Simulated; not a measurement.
# What Rb2HgSO (built on the sites of a database entry of Rb2HgO2) distorts into

Which phase does Rb2HgSO (built on the sites of a database entry of Rb2HgO2) fall into along its unstable mode, and how much energy does it gain?

Program: an electronic-structure code. Level of theory: DFT PBEsol, scalar-relativistic, plane waves, PAW. Results are calculated unless marked as measured.

The structure was built from a prototype and need not be the compound's stable phase.

**1. Set-up**

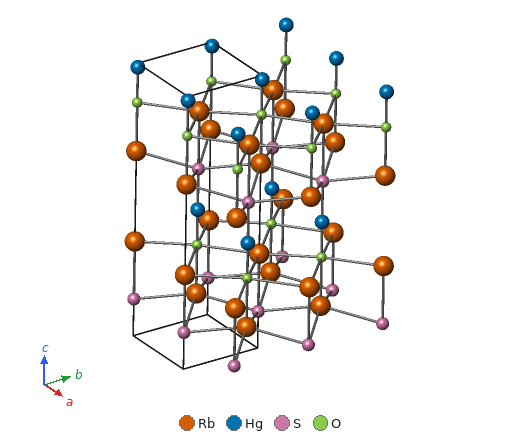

Start, viewed from a free direction; rubidium orange, mercury blue, sulfur pink, oxygen green. 2×2×1 cells are drawn. This picture shows the conventional cell, with its axes. Some periodic images of atoms are drawn too.

**2. Linear response at the zone centre**

The cell comes from relaxations at this level that are not shown. The zone centre is the only wavevector solved here; it holds the modes that light can see, as far as symmetry allows. The response to a homogeneous field gives the Born charges and the dielectric tensor.

File input.yaml:

```yaml
crystal:
  lattice:
    - [-2.246951611, 2.246951611, 7.6157683245]
    - [2.246951611, -2.246951611, 7.6157683245]
    - [2.246951611, 2.246951611, -7.6157683245]
  atoms:
    - { symbol: Rb, position: [0.3461619524, 0.3461619524, 0.0] }
    - { symbol: Rb, position: [0.6778084871, 0.6778084871, 0.0] }
    - { symbol: Hg, position: [-0.0147892351, -0.0147892351, 0.0] }
    - { symbol: S, position: [0.1348096697, 0.1348096697, 0.0] }
    - { symbol: O, position: [0.8560091261, 0.8560091261, 0.0] }
kpoints:
  mp_grid: { grid: [8, 8, 8] }
hamiltonian:
  xc: pbesol
scf:
  occupations: { method: fixed }
output:
  eigenvalues: true
phonons:
  method: dfpt
  dielectric: true
  rigid_motions: translations
```

Command:

```sh
$ dft run input.yaml --threads 8 --pin off --max-ram 14336MiB --backend cpu --events-out ev --progress --plain --runs-dir out
```

Numbers of over 12 decimals in the logs are rounded to 6 here.

The log of the run:

```text
Engine: dft, x86_64-unknown-linux-gnu
Pseudopotentials: kind: paw
Pseudopotential: Rb, paw, valence charge 9, recommended cutoff 420 eV (normal), Rb.paw
Pseudopotential: Hg, paw, valence charge 20, recommended cutoff 420 eV (normal), Hg.paw
Pseudopotential: S, paw, valence charge 6, recommended cutoff 420 eV (normal), S.paw
Pseudopotential: O, paw, valence charge 6, recommended cutoff 420 eV (normal), O.paw
Functional definition: PBEsol
  exchange = pbesol_x
  correlation = pbesol_c
Crystal: 5 atoms, lattice volume = 153.802 Å³
Basis set: ecut = 420 eV, 3033 PW (Γ), exchange–correlation on 120×120×120 points (8 copies of the dense FFT grid, shifted against one another)
Bands: 30, of which v1, the nominal top of the filled ones, is band 25 counted from 1 (24 counted from 0)
Symmetry: 8 space group operations
k-points: 150 of 512 (irreducible under 2 space group operations, time reversal used)
Non-local potential: Rb, projectors of the file, l = 0: 3, l = 1: 2, l = 2: 2
Non-local potential: Hg, projectors of the file, l = 0: 3, l = 1: 2, l = 2: 2, l = 3: 1
Non-local potential: S, projectors of the file, l = 0: 2, l = 1: 2, l = 2: 2
Non-local potential: O, projectors of the file, l = 0: 2, l = 1: 2, l = 2: 1
PAW form: soft (Blöchl's): semilocal exchange-correlation on the pseudo side does not see the compensation charge
PAW frozen core: Rb, regenerated for the run's functional, and the local potential with it (the file was generated under x = pbe(κ = 0.804, μ = 0.219515), c = pbe(β = 0.066725))
PAW frozen core: Hg, regenerated for the run's functional, and the local potential with it (the file was generated under x = pbe(κ = 0.804, μ = 0.219515), c = pbe(β = 0.066725))
PAW frozen core: S, regenerated for the run's functional, and the local potential with it (the file was generated under x = pbe(κ = 0.804, μ = 0.219515), c = pbe(β = 0.066725))
PAW frozen core: O, regenerated for the run's functional, and the local potential with it (the file was generated under x = pbe(κ = 0.804, μ = 0.219515), c = pbe(β = 0.066725))
PAW one-centre angular grid: Rb, 110 points (default); XC on 64 Gauss nodes
PAW one-centre angular grid: Hg, 590 points (default); XC on 64 Gauss nodes
PAW one-centre angular grid: S, 110 points (default); XC on 64 Gauss nodes
PAW one-centre angular grid: O, 110 points (default); XC on 64 Gauss nodes
Initial density: superposition of atomic densities (neutral atoms: chi_scale 0, normalization atom), corrected by the library's trained network
Initial wavefunctions: pseudopotential atomic-orbital guess
Functional: x = pbesol(κ = 0.804, μ = 0.123457), c = pbesol(β = 0.046)
SCF iter   1: F=—  HF=-21549.817821 eV  |F-HF|=—  |Δ(HF+E_count)|=         —  Δρ=6.66e-3  dr2=7.37e-2  ethr=1.77e-3  ⟨swp⟩=4.7  Hψ=15780  notcnv=0  defer=432
preconditioner: auto → Resta (q_TF=auto, 2.262 Å⁻¹)  ε∞=3.8  [insulator: Δε(μ)=1.903 eV  Ē_g=11.096 eV  n_scr=32 (ndim 8)  ℏωp=18.5 eV  f_vac=0.134  ε∞_Penn≈3.8]
SCF iter   2: F=—  HF=-21549.810875 eV  |F-HF|=—  |Δ(HF+E_count)|=   6.95e-3  Δρ=4.23e-3  dr2=2.68e-2  ethr=1.47e-4  ⟨swp⟩=3.0  Hψ=9047  notcnv=0  defer=448
SCF iter   3: F=—  HF=-21549.806637 eV  |F-HF|=—  |Δ(HF+E_count)|=   4.24e-3  Δρ=1.13e-3  dr2=2.24e-3  ethr=5.35e-5  ⟨swp⟩=2.7  Hψ=7615  notcnv=0  defer=447
SCF iter   4: F=—  HF=-21549.806492 eV  |F-HF|=—  |Δ(HF+E_count)|=   1.45e-4  Δρ=3.20e-4  dr2=2.53e-4  ethr=4.49e-6  ⟨swp⟩=2.0  Hψ=5586  notcnv=0  defer=450
SCF iter   5: F=—  HF=-21549.806546 eV  |F-HF|=—  |Δ(HF+E_count)|=   5.43e-5  Δρ=7.59e-5  dr2=2.29e-5  ethr=5.06e-7  ⟨swp⟩=2.2  Hψ=7224  notcnv=0  defer=450
SCF iter   6: F=—  HF=-21549.806547 eV  |F-HF|=—  |Δ(HF+E_count)|=   5.19e-7  Δρ=2.35e-5  dr2=1.78e-6  ethr=4.57e-8  ⟨swp⟩=2.0  Hψ=7050  notcnv=0  defer=304
SCF iter   7: F=—  HF=-21549.806554 eV  |F-HF|=—  |Δ(HF+E_count)|=   6.98e-6  Δρ=6.53e-6  dr2=8.86e-8  ethr=3.55e-9  ⟨swp⟩=2.0  Hψ=7150  notcnv=0  defer=164
SCF iter   8: F=—  HF=-21549.806554 eV  |F-HF|=—  |Δ(HF+E_count)|=   1.21e-7  Δρ=2.34e-6  dr2=8.84e-9  ethr=1.77e-10  ⟨swp⟩=2.0  Hψ=6922  notcnv=0  defer=164
SCF iter   9: F=—  HF=-21549.806554 eV  |F-HF|=—  |Δ(HF+E_count)|=   1.34e-8  Δρ=9.85e-7  dr2=2.12e-9  ethr=1.77e-11  ⟨swp⟩=2.0  Hψ=7951  notcnv=0  defer=164
SCF iter  10: F=—  HF=-21549.806554 eV  |F-HF|=—  |Δ(HF+E_count)|=   1.60e-9  Δρ=2.23e-7  dr2=1.55e-10  ethr=4.25e-12  ⟨swp⟩=2.1  Hψ=7106  notcnv=0  defer=164
SCF iter  11: F=-21549.806554 eV  HF=-21549.806554 eV  |F-HF|=4.73e-11  |Δ(HF+E_count)|=  4.77e-10  Δρ=8.24e-8  dr2=2.17e-11  ethr=1.00e-12  ⟨swp⟩=14.5  Hψ=30891  notcnv=0
SCF 1 converged in 11 iterations: F = -21549.806554 eV  dr2 = 2.17e-11
  greatest PAW one-centre occupation: 1.000 electrons in one spin orbital (limit 2), on the Hg atom at site 2 (counted from 0), in its partial waves of l = 0
NSCF: frozen V_eff on 2 k-points
DFPT response loops at Γ: preconditioner auto → Resta (q_TF=auto, 2.262 Å⁻¹)  ε∞=5.5 (no band partly filled); β = 1.00, the filter's whole step (`scf.mixing.beta` (0.50) is not read by the response loops at its default; to damp them type it under 1.00, their step now; it binds the ground state too); Broyden in place of MSR1
── the response to a field inside a basis, on 8×8×8 k-points: an SCF that follows is theirs, and a resumed run solves both again ──
Bands: 26, of which v1, the nominal top of the filled ones, is band 25 counted from 1 (24 counted from 0)
k-points: 56 of 512 (time reversal used)
Initial density: handed on by an earlier stage of this run
Initial wavefunctions: pseudopotential atomic-orbital guess (no wavefunctions were taken with the density)
Eigensolver: Dense (56 Hₖ)
SCF iter   1: F=—  HF=-21549.791392 eV  |F-HF|=—  |Δ(HF+E_count)|=         —  Δρ=1.94e-4  dr2=1.23e-5  ethr=1.00e-1
preconditioner: auto → Resta (q_TF=auto, 2.262 Å⁻¹)  ε∞=4.9  [insulator: Δε(μ)=1.988 eV  Ē_g=9.381 eV  n_scr=32 (ndim 8)  ℏωp=18.5 eV  f_vac=0.127  ε∞_Penn≈4.9]
SCF iter   2: F=—  HF=-21549.791395 eV  |F-HF|=—  |Δ(HF+E_count)|=   2.29e-6  Δρ=9.31e-5  dr2=7.08e-6  ethr=2.46e-8
SCF iter   3: F=—  HF=-21549.791395 eV  |F-HF|=—  |Δ(HF+E_count)|=   7.52e-7  Δρ=5.78e-5  dr2=2.00e-6  ethr=1.42e-8
SCF iter   4: F=-21549.791395 eV  HF=-21549.791395 eV  |F-HF|=3.21e-9  |Δ(HF+E_count)|=   3.35e-8  Δρ=3.61e-6  dr2=1.96e-8  ethr=4.00e-9
SCF 1 converged in 4 iterations: F = -21549.791395 eV  dr2 = 1.96e-8
DFPT response loops at Γ: mixed as the last ones told, above
SCF converged after 11 iterations
Free energy (F): -21549.806554 eV
Harris-Foulkes:  -21549.806554 eV  (|F-HF|=4.73e-11)
Internal energy: -21549.806554 eV  (E = F + TS)
E sigma→0 (E₀):  -21549.806554 eV
Fermi energy:    4.454299 eV
--- Per-component energies (eV) ---
  E_band       = -741.950978
  E_kinetic    = 1269.819101
  E_local      = -5817.451170  (includes V_loc(G=0)·N_el)
  E_nonlocal   = 501.253131
  E_hartree    = 2289.288645
  E_xc         = -647.066676
  E_vxc        = -715.782619  (∫ρ·V_xc dr)
  E_paw        = -15673.969243  (= ΣΔE_a)
  E_vpaw       = -558.369982  (= ΣTr[D̂ρ^β])
  E_aug_tail   = 0.003222  (compensation charges beyond the density's cutoff)
  E_ewald      = -3472.356794
  E_core_change = 0.673230  (= ΣΔE_core)
  E_smearing   = -0.000000  (= −TS)
  E_closure    = -0.000000  (closes the sum)
  Σ components = -21549.806554   (vs F -21549.806554, Δ=0.00e0)
--- Band table (eV; the first three rows and the last of 150) ---
  k-point 0: bands = [... 21 lower, 3.4784, 3.4784, 4.4543, 4.4543, 6.4133, 8.8945, 9.6132, 9.8302, ... 1 higher]
  k-point 1: bands = [... 21 lower, 3.2463, 3.4172, 4.1785, 4.3691, 6.6307, 9.2018, 9.3044, 9.4455, ... 1 higher]
  k-point 2: bands = [... 21 lower, 2.9976, 3.2807, 3.8894, 4.2275, 6.9211, 8.4973, 8.7223, 9.9806, ... 1 higher]
  k-point 149: bands = [... 21 lower, 3.5374, 3.5374, 4.4210, 4.4210, 7.5344, 8.2023, 8.7962, 9.5826, ... 1 higher]
--- Phonons (Γ-DFPT): 10 representative perturbations + reference, on 150 of 512 k-points (Σ response iterations 34) ---
  k mesh reduced under 2 symmetry operations, with k and −k counted as one. Each operation leaves every solved perturbation unchanged. A smaller set is not considered because the run solves the response to a homogeneous field
  ASR residual: 9.218e-5 → 0.000e0 eV/Å²; symmetrization residual: 6.015e-6 eV/Å²
  ASR residual per site (eV/Å²): 2.58e-5 1.35e-5 1.55e-5 7.21e-5 9.22e-5
  Γ frequencies (cm⁻¹): -10.79 -10.79 0.00 0.00 0.00 41.60 41.60 82.53 93.59 110.08 110.08 169.18 169.18 380.86 606.01
  ε∞ (high-frequency dielectric tensor):
        2.863259    -0.000000     0.000000
       -0.000000     2.863259    -0.000000
        0.000000    -0.000000     3.885141
  softest optical mode at Γ: -10.79 cm⁻¹; the repairs (sum rule, projections) moved no ω² at Γ by more than (1.76 cm⁻¹)²
  Born effective charges Z* (e; rows j = field, columns β = displacement):
    site 0:
         1.23413   -0.00000    0.00000
        -0.00000    1.23413   -0.00000
         0.00000   -0.00000    1.35077
    site 1:
         1.12787   -0.00000    0.00000
         0.00000    1.12787   -0.00000
         0.00000   -0.00000    1.24800
    site 2:
        -0.08104   -0.00000    0.00000
        -0.00000   -0.08104    0.00000
         0.00000   -0.00000    2.36586
    site 3:
        -1.14775    0.00000   -0.00000
         0.00000   -1.14775    0.00000
        -0.00000    0.00000   -2.04981
    site 4:
        -1.13321    0.00000   -0.00000
         0.00000   -1.13321    0.00000
        -0.00000    0.00000   -2.91482
  Z* charge neutrality: 5.033e-3 e pre-enforcement
  solved inside a basis spanned on kpoints, on 8×8×8 k-points, its susceptibility summed on 8×8×12: ε∞ is read to err by 1.0e-2, Z* by 2.2e-2 e (field_mesh: kpoints solves on kpoints); Z* is corrected for what the basis lacks
  optical modes at Γ without the LO–TO term, one row a degenerate level:
      ω (cm⁻¹)  modes    IR ((D/Å)²/amu)
        -10.79      2             1.7684
         41.60      2             0.3870
         82.53      1             0.3122
         93.59      1             1.0941
        110.08      2             0.2975
        169.18      2             4.6572
        380.86      1             2.6673
        606.01      1            12.7584
  optical modes at Γ + LO–TO along q̂ = [1.0000, 0.0000, 0.0000]:
      ω (cm⁻¹)  modes    IR ((D/Å)²/amu)
        -10.79      1             0.8842
         34.66      1             0.0354
         41.60      1             0.1935
         61.72      1             0.3946
         82.53      1             0.3122
         93.59      1             1.0941
        110.08      1             0.1487
        112.60      1             0.0868
        169.18      1             2.3286
        204.65      1             3.0382
        380.86      1             2.6673
        606.01      1            12.7584
  optical modes at Γ + LO–TO along q̂ = [0.0000, 1.0000, 0.0000]:
      ω (cm⁻¹)  modes    IR ((D/Å)²/amu)
        -10.79      1             0.8842
         34.66      1             0.0354
[...]
169.18      1             2.3286
        204.65      1             3.0382
        380.86      1             2.6673
        606.01      1            12.7584
  optical modes at Γ + LO–TO along q̂ = [0.0000, 0.0000, 1.0000]:
      ω (cm⁻¹)  modes    IR ((D/Å)²/amu)
        -10.79      2             1.7684
         41.60      2             0.3870
         84.39      1             0.0216
        110.08      2             0.2975
        112.38      1             0.9516
        169.18      2             4.6572
        391.33      1             1.9059
        644.26      1            13.9528
```

Wall time 3.7 min (8 threads of AMD EPYC 7B13 (Zen 3), shared host); peak memory 3.3 GiB.

Numbers from this step:

- gap on the k-mesh: 1.959 eV
- volume per atom: 30.76 Å³
- sum-rule residual before enforcement: 9.22e-5 eV/Å²
- miss of the charge sum rule: 0.005033 e
- estimated error of the dielectric tensor: 0.01028
- estimated error of the Born charges: 0.02226 e
- point group: 4mm
- highest optical mode at the zone centre (no LO-TO term): 606.0 cm⁻¹
- lowest optical zone-centre mode: -10.79 cm⁻¹
- mean high-frequency dielectric constant: 3.204
- largest Born charge (third of the trace): -1.727 e
- top of the zone-centre spectrum with the field: 644.3 cm⁻¹

Without the LO-TO term. Patterns of degenerate modes are one choice out of their space. Modes at Γ, with each element's share of the kinetic energy (negative means imaginary):

```
mode  frequency (cm⁻¹)  symmetry  Rb %  Hg %  S %  O %
   1             -10.8         E    35    27   10   28
   2             -10.8         E    35    27   10   28
   3               0.0  acoustic    41    48    8    4
   4               0.0  acoustic    41    48    8    4
   5               0.0  acoustic    41    48    8    4
   6              41.6         E    87     0   13    1
   7              41.6         E    87     0   13    1
   8              82.5        A1    92     7    1    0
   9              93.6        A1    67    27    4    2
  10             110.1         E    21    20    7   51
  11             110.1         E    21    20    7   51
  12             169.2         E    16     4   63   17
  13             169.2         E    16     4   63   17
  14             380.9        A1     0    12   87    1
  15             606.0        A1     0     7    0   93
```

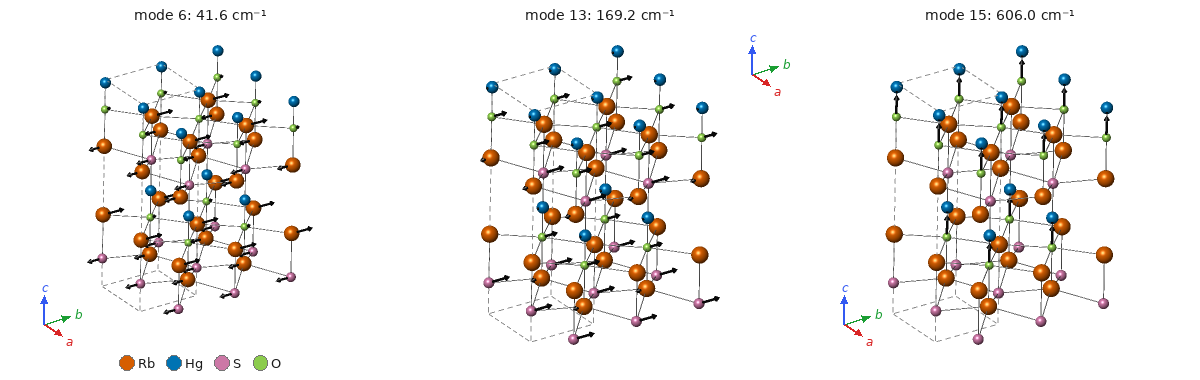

Displacement patterns of modes 6, 13 and 15 at Γ; arrows are exaggerated. 2×2×1 conventional cells are drawn. Some periodic images of atoms are drawn too.

Before it was imposed, the acoustic sum rule was missed by 9.2e-5 eV/Å² and the charge sum rule by 0.0050 e. Small misses are needed for a sound result but don't prove that mesh and cutoff are converged. The lowest optical mode is imaginary, 10.8i cm⁻¹, so the energy falls along it.

**3. The mode frozen in, largest atomic shift 0 Å**

The mode followed lies at Γ with frequency 10.8i cm⁻¹ and is 2-fold degenerate, the softest among the wavevectors solved. At small amplitude the distorted cell has space group no. 1 by a symmetry search on the positions. The undistorted cell that holds it gives the zero of energy on the same k mesh.

Edit input.yaml of step 2 so:

```diff
@@ -8,3 +8,3 @@
     - { symbol: Rb, position: [0.6778084871, 0.6778084871, 0.0] }
-    - { symbol: Hg, position: [-0.0147892351, -0.0147892351, 0.0] }
+    - { symbol: Hg, position: [0.9852107649, 0.9852107649, 0.0] }
     - { symbol: S, position: [0.1348096697, 0.1348096697, 0.0] }
@@ -16,8 +16,6 @@
 scf:
-  occupations: { method: fixed }
+  occupations: { method: gaussian, width: 0.02 }
 output:
+  forces: true
+  stress: true
   eigenvalues: true
-phonons:
-  method: dfpt
-  dielectric: true
-  rigid_motions: translations
```

The log of the run:

```text
[...]
P = ⅓ Tr σ = -0.0006 GPa (-0.006 kbar)
--- Band table (eV; the first three rows and the last of 59) ---
  k-point 0: bands = [... 21 lower, 3.4784, 3.4784, 4.4543, 4.4543, 6.4133, 8.8945, 9.6133, 9.8302]
  k-point 1: bands = [... 21 lower, 3.2463, 3.4171, 4.1785, 4.3691, 6.6308, 9.2018, 9.3045, 9.4455]
  k-point 2: bands = [... 21 lower, 2.9975, 3.2807, 3.8894, 4.2275, 6.9212, 8.4972, 8.7224, 9.9807]
  k-point 58: bands = [... 21 lower, 3.5374, 3.5374, 4.4210, 4.4210, 7.5344, 8.2024, 8.7962, 9.5826]
[key lines of the parts left out:]
SCF converged after 8 iterations
Free energy (F): -21549.806554 eV
Fermi energy:    5.433856 eV
```

Run time: 3 s. Hardware: 8 threads; peak memory 0.69 GiB.

Numbers from this step:

| Item | Value |
| --- | --- |
| pressure | -6.43e-4 GPa |
| energy from the undistorted cell | 0 meV/atom |

At this level the gap is 1.96 eV on the k-mesh of the self-consistent run, which can miss the band edges.

**4. The mode frozen in, largest atomic shift 0.08 Å**

The atoms are moved along the unstable eigenvector, the largest shift by 0.08 Å, with the cell fixed.

input.yaml, the sections that differ from step 3:

```yaml
crystal:
  lattice:
    - [-2.246951611, 2.246951611, 7.6157683245]
    - [2.246951611, -2.246951611, 7.6157683245]
    - [2.246951611, 2.246951611, -7.6157683245]
  atoms:
    - { symbol: Rb, position: [0.3407258286, 0.3493763747, -0.0022217014] }
    - { symbol: Rb, position: [0.6726992242, 0.6808296341, -0.0020881159] }
    - { symbol: Hg, position: [0.9895112884, 0.9826678318, 0.0017575904] }
    - { symbol: S, position: [0.1283680146, 0.1386186706, -0.0026326542] }
    - { symbol: O, position: [0.8713325745, 0.8469482515, 0.0062625738] }
# kpoints, hamiltonian, scf, output: as in step 3
```

The log of the run:

```text
[...]
Crystal: 5 atoms, lattice volume = 153.802 Å³
Basis set: ecut = 420 eV, 3033 PW (Γ), FFT grids on a1+a3, a2+a3, a3, exchange–correlation on 64×64×120 points (8 copies of the dense FFT grid, shifted against one another)
Bands: 30, of which v1, the nominal top of the filled ones, is band 25 counted from 1 (24 counted from 0)
Symmetry: 1 space group operations
[...]
P = ⅓ Tr σ = -0.0065 GPa (-0.065 kbar)
--- Band table (eV; the first three rows and the last of 260) ---
  k-point 0: bands = [... 21 lower, 3.4762, 3.4794, 4.4514, 4.4519, 6.4101, 8.8973, 9.5948, 9.8196]
  k-point 1: bands = [... 21 lower, 3.2454, 3.4193, 4.1762, 4.3670, 6.6272, 9.1811, 9.3232, 9.4414]
  k-point 2: bands = [... 21 lower, 2.9984, 3.2836, 3.8883, 4.2262, 6.9183, 8.4906, 8.7214, 9.9599]
  k-point 259: bands = [... 21 lower, 3.5347, 3.5373, 4.4183, 4.4192, 7.5299, 8.2002, 8.8023, 9.5827]
[key lines of the parts left out:]
SCF converged after 8 iterations
Free energy (F): -21549.806571 eV
Fermi energy:    5.430983 eV
```

Elapsed: 11 s, on 8 threads; peak memory 1.2 GiB.

This step gave:

```yaml
pressure: -0.006529 GPa
gap_on_the_k_mesh: 1.958 eV
energy_from_the_undistorted_cell: -0.003 meV/atom
```

The energy, extrapolated to zero smearing, is 0.00 meV/atom against the undistorted cell.

The run ends at a pressure of -0.01 GPa, with forces up to 0.016 eV/Å.

**5. Energy along the mode, all amplitudes (two of the runs are shown above)**

An imaginary frequency means negative curvature, so the energy should fall and then rise again as anharmonic terms take over.

This step gave:

- depth at the lowest point sampled: 0.003 meV/atom
- largest atomic shift at that point: 0.08 Å

The energy from the parent by largest shift of an atom, one sign:

```
largest shift of an atom, one sign (Å)  energy from the parent (meV/atom)
                                 0.000                                  0
                                 0.040                             -0.003
                                 0.080                             -0.003
                                 0.140                              0.069
                                 0.220                              0.605
                                 0.320                               3.08
                                 0.450                               13.2
```

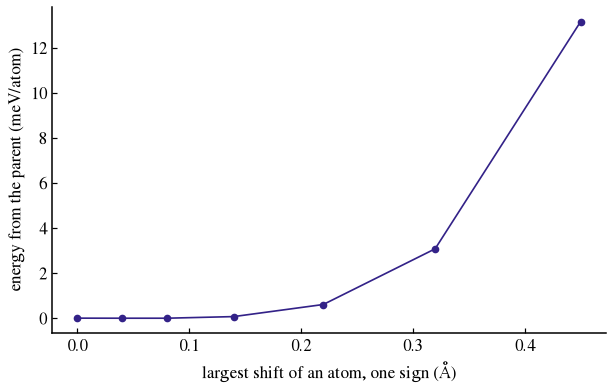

Energy from the parent, plotted against largest shift of an atom, one sign.

Displacement at unit largest shift by atom:

```
atom  x (Å)  y (Å)  z (Å)  size
 Rb1   0.18  -0.30   0.00  0.35
 Rb2   0.17  -0.29   0.00  0.33
 Hg3  -0.14   0.24   0.00  0.28
  S4   0.21  -0.36   0.00  0.42
  O5  -0.51   0.86   0.00  1.00
```

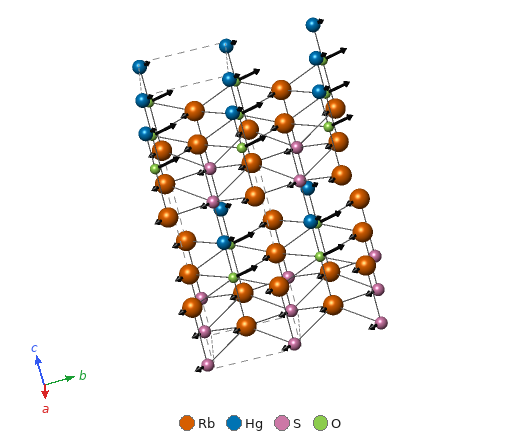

Displacement at unit largest shift as arrows, the longest 1.00 Å. 2×2×1 conventional cells are drawn. Some periodic images of atoms are drawn too.

**6. Summary of results**

* unstable mode of the parent: q = (0, 0, 0), 11i cm⁻¹
* depth at the lowest point sampled: 0.003 meV/atom
* largest atomic shift at that point: 0.08 Å

**Reading.** Freezing this pattern in gains under 0.02 meV/atom on the steps tried, so a well, if there is one, is too shallow to show. Spin-orbit coupling is left out, which can matter for the heavy elements here. The starting cell was built on a prototype and not taken from a measurement, so the phase need not exist. These are harmonic frequencies at zero temperature: anharmonic shifts, linewidths and thermal expansion are left out.

[Logs are printed without paths, hosts, clocks, repeated set-up lines and the standing remarks that a program may print on its own settings, such as how far it seeks lower states.]

[Hosts, paths, dates, database ids (printed as entryN), source tags and the programs' standing remarks are cut or masked in the printed files.]
